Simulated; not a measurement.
**NH$_{3}$···CH$_{3}$NO (SMILES N.NC=O): density, localisation and related maps**

Input

```
crystal:
  periodic: [false, false, false]
  atoms:
    - {symbol: N, position_ang: [0.176401, -0.336899, -1.744039]}
    - {symbol: H, position_ang: [-0.567305, -0.588412, -2.383188]}
    - {symbol: H, position_ang: [-0.037575, 0.584207, -1.364833]}
    - {symbol: H, position_ang: [1.027333, -0.257772, -2.286735]}
    - {symbol: N, position_ang: [0.062061, -0.580669, 0.961855]}
    - {symbol: C, position_ang: [-0.221010, 0.703051, 1.228443]}
    - {symbol: O, position_ang: [-0.351772, 1.577821, 0.394817]}
    - {symbol: H, position_ang: [0.180146, -0.862345, -0.014721]}
    - {symbol: H, position_ang: [0.154017, -1.243315, 1.709376]}
    - {symbol: H, position_ang: [-0.330732, 0.912769, 2.309581]}
basis:
  gaussian: {orbitals: "def2-TZVPPD.json"}
hamiltonian: {xc: pbe0, dispersion: d4}
output: {orbitals: {seedname: orbitals}}
```

Command:

```sh
dft run in.yaml --threads 4 --pin off --events-out ev --progress --plain --max-ram 9574MiB
```

Geometry: rigid move from PBE0-D4/def2-TZVP.

All numbers below come from RKS PBE0-D4/def2-TZVPPD.

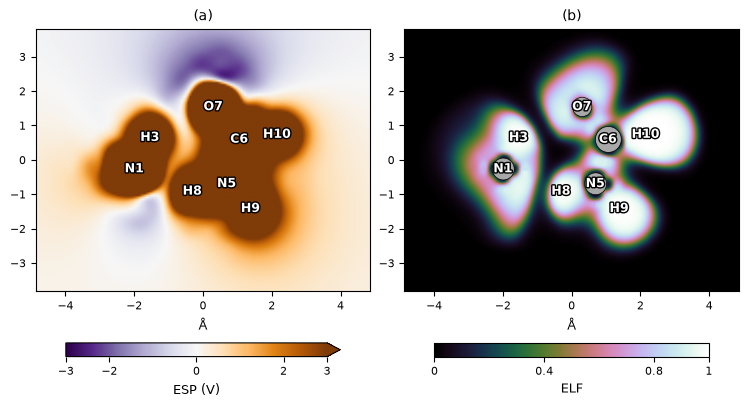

Figure 1. (a) electrostatic potential; (b) ELF on the plane of atoms H8, N5 and H9. Grey discs cover the atomic cores in the ELF map.

> Describe what can be read from this map.

- Atoms in the plane: N, H, C and O.
- N1···H8 (1.81 Å): the ELF dips to about 0.20 between them: by its geometry a hydrogen bond between the two molecules, with no shared pair.
- C–O (1.22 Å): the ELF peaks at about 0.85 between the atoms: a multiple bond.
- C–N (1.34 Å): the ELF peaks at about 0.90 between the atoms: a covalent bond.
- N–H (1.00 Å): the ELF climbs to about 1 towards the hydrogen, as it does in any bond to H (a covalent bond by its length).
- C–H (1.11 Å): the ELF climbs to about 1 towards the hydrogen: an ordinary covalent bond to hydrogen.
- The ELF also peaks beside N1 and O7, away from the bonds: lone-pair regions.
- Outside the dense part of the complex the potential is most negative (−2.4 V) near O7.

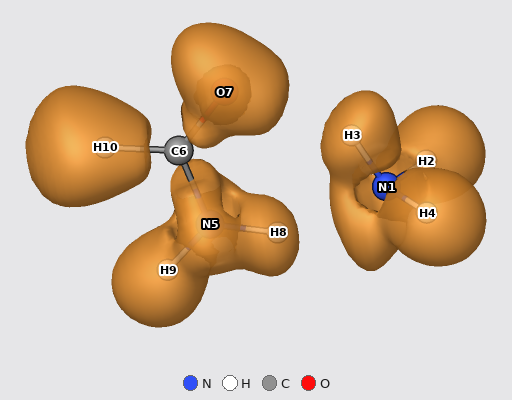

Figure 2. Isosurface of the electron localisation function at 0.75 (orange), seen at a tilt. Only the valence region is drawn (cores and ρ < 0.01 e/Å³ removed).

> Where are the electrons localised?

The surface consists of one region around a hydrogen nucleus, one region on O in which the atom's valence shell and bonds are merged and two joined regions spread over several atoms (H, N), in which their bonds and any lone pairs are merged.

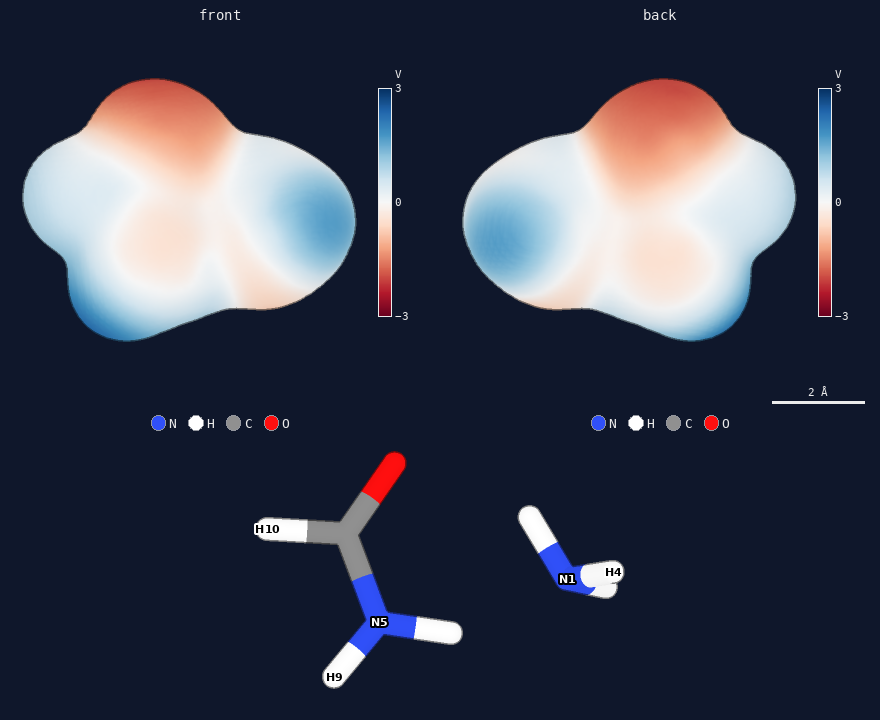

Figure 3. The molecular electrostatic potential painted on the density surface at 0.002 e/bohr³, seen from the front and from behind; red is negative and blue positive. The bare structure is drawn below in the same view.

> Where is the surface potential most negative and most positive?

The most negative region (about −2.0 V, or −46 kcal/mol for a unit charge) lies over O7, the most positive (about +2.2 V, or +51 kcal/mol for a unit charge) over H9. O7 is a likely acceptor of a hydrogen bond.

Time and hardware: the PBE0-D4/def2-TZVPPD run behind this (10 atoms in its input) took 1.2 s on 4 threads of Intel Xeon 6975P-C. The host was shared, so the time is rough. The program was a development build.
